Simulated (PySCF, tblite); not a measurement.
# C4H11BrSSi2: geometry, infrared bands and NMR shifts

What infrared bands and NMR shifts should C4H11BrSSi2 (`C[Si@H](/C=C\Br)CS[SiH3]`) show?

Computed with tblite 0.8.0 and PySCF 2.14.0, with density-fitted response routines of our own, on a single molecule in the gas phase. Atoms are numbered from 0 throughout.

## Step 1: The starting structure

19 atoms, charge 0, multiplicity 1; geometry from: force field or distance geometry start.

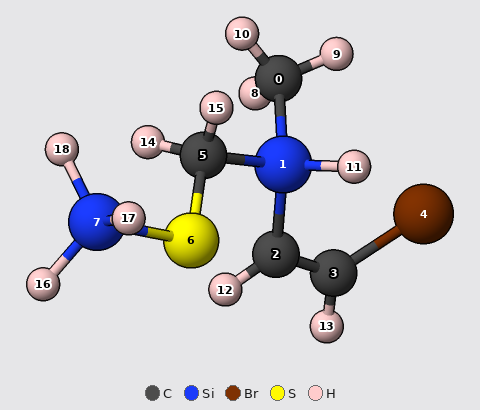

As it starts; carbon dark grey, silicon blue, bromine brown, sulfur yellow, hydrogen pink, atoms numbered.

## Step 2: Relaxing the molecule with GFN2-xTB

Job settings and geometry (Å):

```
{"job": {"kind": "relax", "xc": "GFN2-xTB", "basis": "xTB"}, "charge": 0, "multiplicity": 1}
C     -1.742300     1.772100    -0.393700
Si    -0.888600     0.133000    -0.529500
C     -1.609900    -1.111300     0.645700
C     -2.852900    -1.552400     0.431300
Br    -3.940400    -0.994900    -1.012700
C      0.903000     0.448900    -0.177500
S      1.872700    -1.080800    -0.054500
Si     3.928000    -0.567500     0.353200
H     -2.319400     1.838000     0.543000
H     -2.471100     1.920100    -1.225100
H     -1.021000     2.608400    -0.419600
H     -0.970600    -0.408000    -1.884100
H     -1.033800    -1.451500     1.495000
H     -3.233500    -2.285800     1.148600
H      1.062300     1.038300     0.750600
H      1.348200     1.026600    -1.026000
H      4.319300    -1.280400     1.557500
H      4.712800    -0.925000    -0.824100
H      3.927400     0.881400     0.614500
```

Launch:

```bash
> OMP_NUM_THREADS=1 python probes_run.py task.json out
```

The driver reads the jobs from task.json and runs them one after another.

Output:

```text
step      E/eV     max force
  0    -678.31191    2.097
  1    -678.44903    0.690
  2    -678.48605    0.702
  3    -678.51869    0.464
  4    -678.54931    0.292
  5    -678.55528    0.244
  6    -678.56033    0.206
  7    -678.56537    0.196
  8    -678.56912    0.132
  9    -678.57107    0.117
 10    -678.57235    0.105
 11    -678.57401    0.101
 12    -678.57621    0.109
 13    -678.57842    0.126
 14    -678.58008    0.100
 15    -678.58133    0.090
 16    -678.58267    0.097
 17    -678.58438    0.118
 18    -678.58626    0.138
 19    -678.58773    0.097
 20    -678.58860    0.058
 21    -678.58923    0.062
 22    -678.58993    0.090
 23    -678.59084    0.107
 24    -678.59196    0.099
 25    -678.59306    0.068
 26    -678.59393    0.069
 27    -678.59460    0.056
 28    -678.59523    0.064
 29    -678.59587    0.060
 30    -678.59646    0.062
 31    -678.59700    0.051
 32    -678.59750    0.052
 33    -678.59802    0.050
 34    -678.59854    0.058
 35    -678.59902    0.054
 36    -678.59948    0.053
 37    -678.59997    0.047
 38    -678.60053    0.054
 39    -678.60118    0.066
 40    -678.60195    0.065
 41    -678.60288    0.082
 42    -678.60390    0.077
 43    -678.60479    0.075
 44    -678.60542    0.051
 45    -678.60595    0.058
 46    -678.60665    0.073
 47    -678.60767    0.112
 48    -678.60889    0.124
 49    -678.60996    0.084
 50    -678.61085    0.069
 51    -678.61183    0.077
 52    -678.61321    0.132
 53    -678.61506    0.192
 54    -678.61613    0.188
 55    -678.61862    0.106
 56    -678.61983    0.056
 57    -678.62055    0.059
 58    -678.62106    0.066
 59    -678.62187    0.061
 60    -678.62256    0.061
 61    -678.62324    0.067
 62    -678.62394    0.078
 63    -678.62491    0.089
 64    -678.62607    0.094
 65    -678.62709    0.078
 66    -678.62610    0.161
 67    -678.62814    0.067
 68    -678.62850    0.064
 69    -678.63017    0.073
 70    -678.63079    0.074
 71    -678.63183    0.061
 72    -678.63236    0.066
 73    -678.63315    0.073
 74    -678.63398    0.077
 75    -678.63486    0.075
 76    -678.63570    0.066
 77    -678.63672    0.075
 78    -678.63789    0.086
 79    -678.63913    0.091
 80    -678.64021    0.078
 81    -678.64105    0.057
 82    -678.64177    0.058
 83    -678.64251    0.074
 84    -678.64337    0.075
 85    -678.64468    0.073
 86    -678.64605    0.064
 87    -678.64703    0.060
 88    -678.64766    0.049
 89    -678.64815    0.044
 90    -678.64870    0.051
 91    -678.64941    0.050
 92    -678.65022    0.058
 93    -678.65087    0.067
 94    -678.65129    0.056
 95    -678.65172    0.035
 96    -678.65202    0.047
 97    -678.65221    0.029
 98    -678.65242    0.031
 99    -678.65275    0.038
100    -678.65303    0.044
101    -678.65355    0.043
102    -678.65404    0.041
103    -678.65440    0.036
104    -678.65459    0.026
105    -678.65472    0.029
106    -678.65486    0.026
107    -678.65501    0.027
108    -678.65516    0.026
109    -678.65530    0.025
110    -678.65547    0.034
111    -678.65574    0.035
112    -678.65608    0.041
113    -678.65640    0.037
114    -678.65666    0.030
115    -678.65690    0.031
116    -678.65712    0.031
117    -678.65732    0.032
118    -678.65751    0.035
119    -678.65768    0.047
120    -678.65793    0.044
121    -678.65824    0.029
122    -678.65839    0.025
123    -678.65864    0.035
124    -678.65893    0.046
125    -678.65924    0.045
126    -678.65949    0.031
127    -678.65965    0.033
128    -678.65983    0.035
129    -678.66011    0.040
130    -678.66049    0.052
131    -678.66087    0.044
132    -678.66114    0.029
133    -678.66129    0.022
134    -678.66140    0.025
135    -678.66152    0.024
136    -678.66162    0.019
137    -678.66174    0.022
138    -678.66189    0.030
139    -678.66209    0.038
140    -678.66227    0.036
141    -678.66242    0.025
142    -678.66253    0.033
143    -678.66264    0.030
144    -678.66278    0.028
145    -678.66294    0.033
146    -678.66312    0.031
147    -678.66330    0.028
148    -678.66344    0.025
149    -678.66355    0.023
150    -678.66362    0.025
151    -678.66370    0.029
152    -678.66377    0.029
153    -678.66384    0.018
154    -678.66389    0.022
155    -678.66397    0.022
156    -678.66405    0.025
157    -678.66414    0.024
158    -678.66422    0.017
159    -678.66428    0.014
160    -678.66432    0.014
161    -678.66435    0.014
162    -678.66439    0.012
163    -678.66441    0.011
```

Step by step: (not every step is listed)

```
step  energy from step 0 (eV)  largest force (eV/Å)
   0                   0.0000                2.0967
   1                  -0.1371                0.6897
   2                  -0.1741                0.7020
   3                  -0.2068                0.4642
   4                  -0.2374                0.2915
   5                  -0.2434                0.2436
   6                  -0.2484                0.2061
   7                  -0.2535                0.1961
   8                  -0.2572                0.1321
  23                  -0.2789                0.1065
  38                  -0.2886                0.0538
  53                  -0.3031                0.1923
  68                  -0.3166                0.0640
  83                  -0.3306                0.0742
  98                  -0.3405                0.0312
 113                  -0.3445                0.0367
 128                  -0.3479                0.0346
 143                  -0.3507                0.0296
 158                  -0.3523                0.0171
 159                  -0.3524                0.0144
 160                  -0.3524                0.0139
 161                  -0.3524                0.0138
 162                  -0.3525                0.0115
 163                  -0.3525                0.0106
```

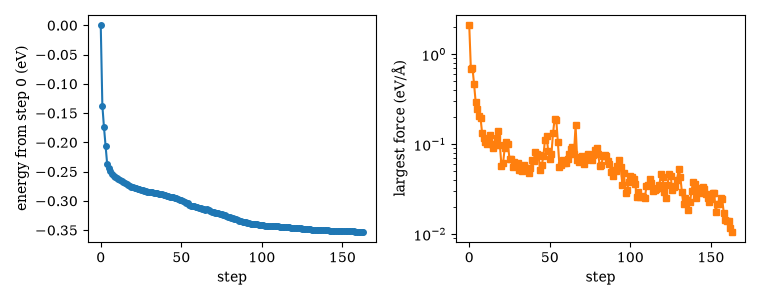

Energy and force, step by step.

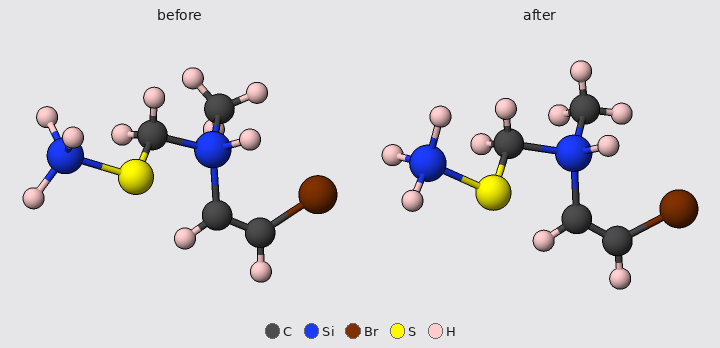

The geometry before (left) and after (right).

Distances of close pairs at the start and the end, largest changes first:

```
  bond  before (Å)  after (Å)  change (Å)
Si1–C5       1.853      1.906      +0.053
C0–Si1       1.853      1.902      +0.049
C5–H15       1.119      1.086      -0.033
 C0–H9       1.115      1.085      -0.031
Si1–C2       1.857      1.888      +0.031
C5–H14       1.111      1.087      -0.024
S6–Si7       2.157      2.138      -0.020
C0–H10       1.105      1.086      -0.019
```

The end geometry stands in the next job.

## Step 3: Harmonic vibrations with GFN2-xTB

Job settings and geometry (Å):

```
{"job": {"kind": "ir", "xc": "GFN2-xTB", "basis": "xTB"}, "charge": 0, "multiplicity": 1}
C     -1.740595     1.819077    -0.615204
Si    -0.828222     0.150135    -0.610004
C     -1.598927    -1.023189     0.652600
C     -2.794827    -1.569048     0.529624
Br    -3.929860    -1.215425    -0.942230
C      0.969733     0.437931    -0.047350
S      1.778314    -1.177222     0.251801
Si     3.815547    -0.550838     0.415294
H     -1.753039     2.272809     0.372810
H     -2.770109     1.693820    -0.932753
H     -1.270881     2.522855    -1.295678
H     -0.810802    -0.480200    -1.936039
H     -1.022622    -1.302993     1.524278
H     -3.247557    -2.255687     1.228996
H      1.034455     1.013370     0.873024
H      1.533422     0.958207    -0.816406
H      4.531791    -1.782836     0.683275
H      4.186386     0.080984    -0.847240
H      3.907988     0.417501     1.503742
```

Output:

```text
mode    cm-1     km/mol
  1      17.7      1.38
  2      30.6      2.99
  3      45.0      3.87
  4      77.8      0.96
  5      85.4      0.67
  6     114.9      0.16
  7     116.7      0.70
  8     119.0      0.49
  9     160.5      2.59
 10     193.1      3.41
 11     213.2      3.82
 12     334.4     13.96
 13     448.2     14.03
 14     514.3     47.98
 15     533.6     51.94
 16     556.3     32.86
 17     581.0     36.66
 18     608.6     70.57
 19     641.4     99.04
 20     676.2     33.84
 21     700.0     14.21
 22     719.8     40.52
 23     733.7     51.10
 24     740.7    176.17
 25     763.9    426.75
 26     780.8    223.67
 27     783.4     48.66
 28     799.3    202.64
 29     829.2    116.57
 30     845.3    256.55
 31     885.2      0.27
 32    1068.7     16.71
 33    1146.7     30.96
 34    1170.7      2.12
 35    1261.4     41.90
 36    1369.6     20.31
 37    1442.4      9.18
 38    1473.3      0.20
 39    1480.1      1.20
 40    1632.1    160.50
 41    2231.0    183.75
 42    2283.9    327.74
 43    2300.2    140.88
 44    2382.9    228.12
 45    2988.3     18.50
 46    3003.3     14.51
 47    3025.8     11.12
 48    3042.7     18.47
 49    3048.5      3.54
 50    3061.3     23.42
 51    3063.9     18.86
```

Which atoms move in the most intense modes:

```
cm⁻¹  km/mol                                 atoms
 741   176.2                    H16 46 %, H17 19 %
 764   426.8          H16 28 %, H18 24 %, H17 19 %
 781   223.7                               C5 35 %
 799   202.6                    H18 40 %, H17 40 %
 845   256.6  H9 33 %, Si1 18 %, H10 17 %, C0 13 %
2231   183.8                              H11 97 %
2284   327.7                    H18 49 %, H17 47 %
2383   228.1                              H16 97 %
```

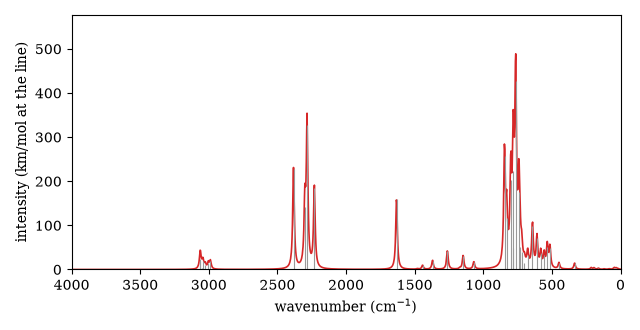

The infrared spectrum from these modes, unscaled. Lines are broadened to a width of 14 cm⁻¹ (Lorentzian).

## Step 4: NMR shieldings: PBE0/pcSseg-1

Settings changed since step 3:

```diff
@@ -1,2 +1,2 @@
-{"job": {"kind": "ir", "xc": "GFN2-xTB", "basis": "xTB"}, "charge": 0, "multiplicity": 1}
+{"job": {"kind": "nmr", "xc": "PBE0", "basis": "pcSseg-1"}, "charge": 0, "multiplicity": 1}
 C     -1.740595     1.819077    -0.615204
```

Method: GIAO PBE0/pcSseg-1 NMR shielding, non-relativistic, gas phase.

Output:

```text
coarse grid: 74384 points
cycle   1  E = -3709.1099655366  dE = -6.514e-01  |g| = 8.211e-01  |ddm| = 4.085e+00
cycle   2  E = -3709.0803174019  dE =  2.965e-02  |g| = 6.759e-01  |ddm| = 9.777e-01
cycle   3  E = -3709.1565427259  dE = -7.623e-02  |g| = 2.605e-01  |ddm| = 7.860e-01
cycle   4  E = -3709.1736870297  dE = -1.714e-02  |g| = 7.453e-02  |ddm| = 2.888e-01
cycle   5  E = -3709.1749554147  dE = -1.268e-03  |g| = 1.356e-02  |ddm| = 6.623e-02
cycle   6  E = -3709.1750036699  dE = -4.826e-05  |g| = 3.629e-03  |ddm| = 1.904e-02
cycle   7  E = -3709.1750072217  dE = -3.552e-06  |g| = 1.321e-03  |ddm| = 5.618e-03
final grid: 152600 points
cycle   8  E = -3709.1750293566  dE =  2.967e-07  |g| = 1.749e-03  |ddm| = 3.660e-03
cycle   9  E = -3709.1750285820  dE =  7.746e-07  |g| = 2.435e-03  |ddm| = 4.096e-03
cycle  10  E = -3709.1750301415  dE = -1.560e-06  |g| = 1.488e-04  |ddm| = 2.510e-03
cycle  11  E = -3709.1750301473  dE = -5.796e-09  |g| = 1.942e-05  |ddm| = 1.602e-04
cycle  12  E = -3709.1750301474  dE = -8.004e-11  |g| = 1.006e-05  |ddm| = 2.898e-05
converged SCF energy = -3709.1750301474

GIAO shielding tensors (ppm)
atom      isotropic    diamagn.    paramagn.     s11        s22        s33       span
  0 C      190.599     253.148     -62.549    186.422    190.651    194.724      8.302
  1 Si     377.451     880.663    -503.212    346.682    380.099    405.573     58.891
  2 C       45.315     261.852    -216.537    -69.119     47.641    157.423    226.543
  3 C       37.346     247.651    -210.305    -77.528     69.983    119.582    197.110
  4 Br    2043.153    3124.388   -1081.235   1477.470   1893.123   2758.865   1281.395
  5 C      172.323     259.367     -87.044    160.962    163.620    192.386     31.424
  6 S      726.285    1059.675    -333.390    620.422    633.789    924.644    304.223
  7 Si     398.340     880.284    -481.944    348.688    385.567    460.766    112.079
  8 H       31.588      31.158       0.430     27.701     28.877     38.186     10.485
  9 H       30.674      29.101       1.573     23.908     30.412     37.702     13.794
 10 H       31.635      30.439       1.196     26.798     28.989     39.118     12.320
 11 H       26.834      29.423      -2.589     22.928     27.325     30.249      7.321
 12 H       24.855      32.885      -8.030     22.150     22.802     29.613      7.463
 13 H       24.497      28.144      -3.648     19.173     26.241     28.076      8.903
 14 H       29.965      35.149      -5.184     23.888     29.691     36.316     12.427
 15 H       30.295      34.699      -4.404     23.854     30.588     36.442     12.587
 16 H       27.086      28.742      -1.657     23.130     24.513     33.615     10.484
 17 H       27.133      29.173      -2.040     22.925     25.537     32.938     10.013
 18 H       27.118      29.201      -2.083     23.086     25.361     32.906      9.820
```

Wall time 1.7 min (1 thread of Arm Neoverse N1, shared host); peak memory 1.1 GiB.

The references, computed at this level on geometries of the same kind, shield at (ppm): 1H TMS 31.72, 13C TMS 186.9, 29Si TMS 349.2, 33S CS2 504, 79Br HBr 2622. Their shielding less the atom's gives the shift. The references are single molecules in the gas phase. Atoms listed in one row are averaged.

```
        atoms                                environment  σ (ppm)  δ (ppm)  δ scaled to CDCl3
           C3                                  alkene CH     37.3    149.6              129.2
           C2                                  alkene CH     45.3    141.6              136.3
           C5                 sp3 CH2 bonded to S and Si    172.3     14.6                7.9
           C0                 methyl carbon bonded to Si    190.6     -3.7               -5.5
          H13                   hydrogen on an alkene CH    24.50     7.22               6.91
          H12                   hydrogen on an alkene CH    24.85     6.86               6.57
          H11        hydrogen on a silicon bonded to 3 C    26.83     4.88                  –
H16, H17, H18          hydrogen on a silicon bonded to S    27.11     4.60                  –
          H14  hydrogen on an sp3 CH2 bonded to S and Si    29.96     1.75               1.76
          H15  hydrogen on an sp3 CH2 bonded to S and Si    30.29     1.42               1.45
  H8, H9, H10   hydrogen on a methyl carbon bonded to Si    31.30     0.42               0.50
          Si1                   silicon bonded to 3 C, H    377.5    -28.3                  –
          Si7                   silicon bonded to S, 3 H    398.3    -49.2                  –
          Br4                        bromine bonded to C     2043      579                  –
           S6                     sulfur bonded to C, Si      726     -223                  –
```

The scaled column applies a straight-line fit of computed shieldings to shifts measured in CDCl3, with any fitted terms for Cl, Br or S neighbours (root-mean-square error 0.16 ppm for H, 1.9 ppm for C).

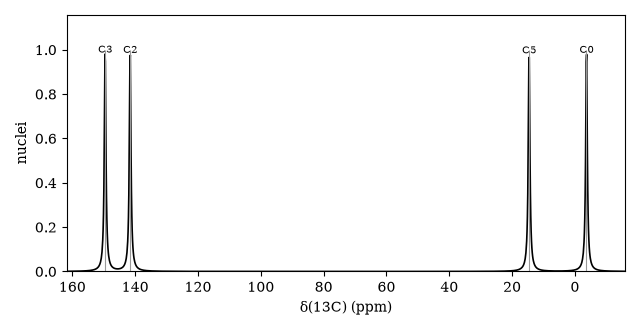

13C lines at the computed shifts, without couplings. Lines are broadened to a width of 0.61 ppm (Lorentzian).

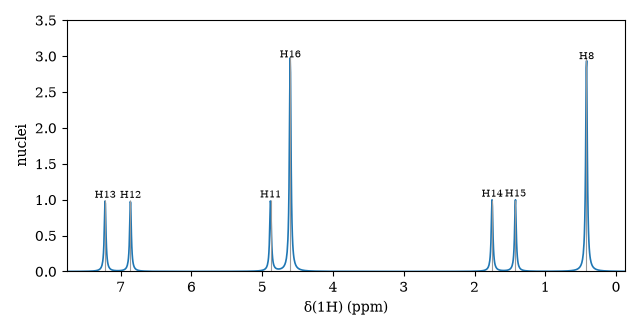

1H lines at the computed shifts, without couplings. Lines are broadened to a width of 0.03 ppm (Lorentzian).

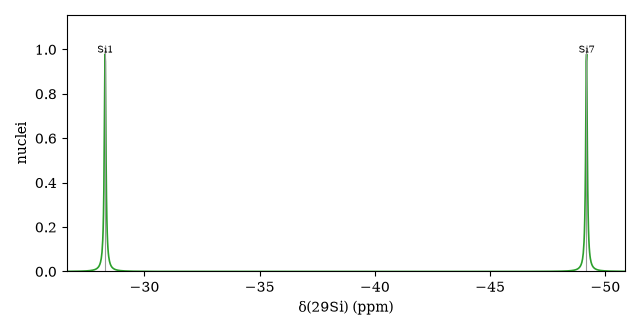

29Si lines at the computed shifts, without couplings. Lines are broadened to a width of 0.08 ppm (Lorentzian).

The run also stored atomic charges by several schemes (e):

```
atoms  Mulliken    IAO  Hirshfeld  ESP fit
   C0     -0.62  -0.72      -0.22    -0.77
  Si1      0.91   0.92       0.35     0.83
   C2     -0.41  -0.44      -0.15    -0.18
   C3     -0.09  -0.19      -0.04    -0.36
  Br4     -0.13   0.01       0.01    -0.03
   C5     -0.67  -0.62      -0.16    -0.70
   S6     -0.30  -0.19      -0.09    -0.29
  Si7      0.48   0.55       0.29     0.38
```

ESP fit charges:

C0 -0.77; Si1 0.83; C2 -0.18; C3 -0.36; Br4 -0.03; C5 -0.70; S6 -0.29; Si7 0.38; H8 0.18; H9 0.19; H10 0.18; H11 -0.14; H12 0.15; H13 0.25; H14 0.24; H15 0.25; H16 -0.04; H17 -0.07; H18 -0.08

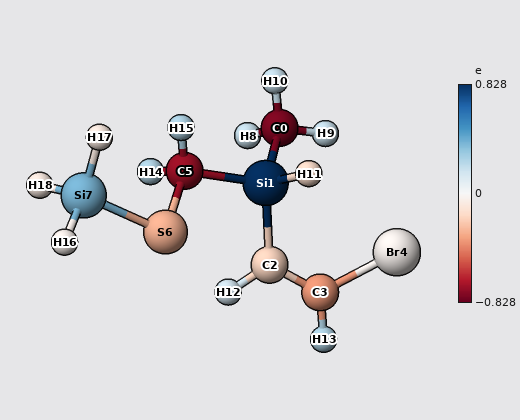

ESP fit charges, as colours on the atoms.

Mayer bond orders: C0–Si1 0.97, Si1–C2 0.84, C2–C3 1.90, C3–Br4 1.04, Si1–C5 0.84, C5–S6 0.99, S6–Si7 0.96.

## Step 5: What came out

```
                                                              quantity                                         value
                             strongest single infrared mode (GFN2-xTB)                          764 cm⁻¹, 427 km/mol
                                          zero-point energy (GFN2-xTB)                                 81.7 kcal/mol
                                13C shifts against TMS (PBE0/pcSseg-1)                  149.6, 141.6, 14.6, -3.7 ppm
1H shifts against TMS (PBE0/pcSseg-1, means over atoms taken as alike)  7.22, 6.86, 4.88, 4.60, 1.75, 1.42, 0.42 ppm
                               29Si shifts against TMS (PBE0/pcSseg-1)                              -28.3, -49.2 ppm
                               79Br shifts against HBr (PBE0/pcSseg-1)                                       579 ppm
                                33S shifts against CS2 (PBE0/pcSseg-1)                                      -223 ppm
```

What this shows: Over 163 steps the energy fell by 0.352 eV; of the close pairs, Si1–C5 changed most, 1.853 to 1.906 Å. No mode is imaginary among the 51: a minimum at this level. The strongest single mode, at 764 cm⁻¹, is spread over several atoms, H16, H18, H17 among them. GFN2-xTB is a fitted tight-binding method: band positions and strengths are rough. Its intensities can rank the bands wrongly. C3 stands next to heavy halogen, whose spin-orbit shielding this run leaves out, so the computed shift lies too far downfield, most of all for carbon beside Br or I. At PBE0/pcSseg-1: The largest span, 1281 ppm, is at Br4, where the paramagnetic term is -1081 ppm. Spin-orbit coupling is left out, which matters for shieldings and couplings at and beside the heavy atoms.
